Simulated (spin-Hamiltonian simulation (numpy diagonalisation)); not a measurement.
# Mn²⁺: resonance fields against angle

Each point is a computed resonance of Mn²⁺ at 94 GHz for one direction of the field in the zx plane; larger points absorb more strongly. Spin S = 5/2; g = 2.0012; D = −275 MHz. Nuclei are left out.

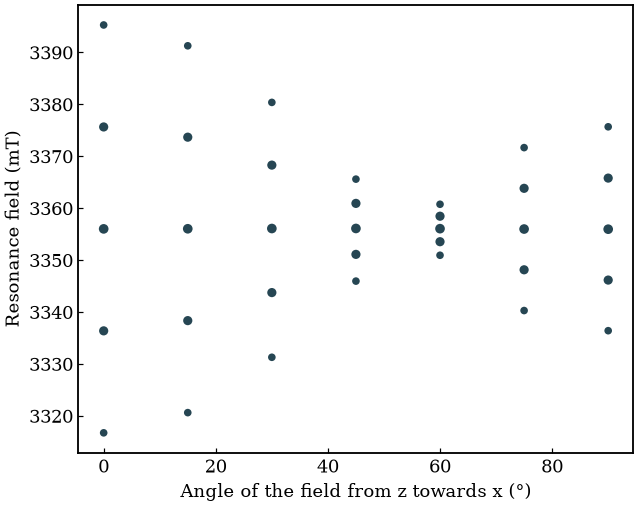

A spin of 5/2 has five allowed transitions in a strong field. With the field along z the lines run from 3316.7 to 3395.3 mT. Among the angles drawn the pattern is narrowest at 60°, near the magic angle of 54.7° at which 3 cos²θ − 1, and with it the first-order shift by D, vanishes.
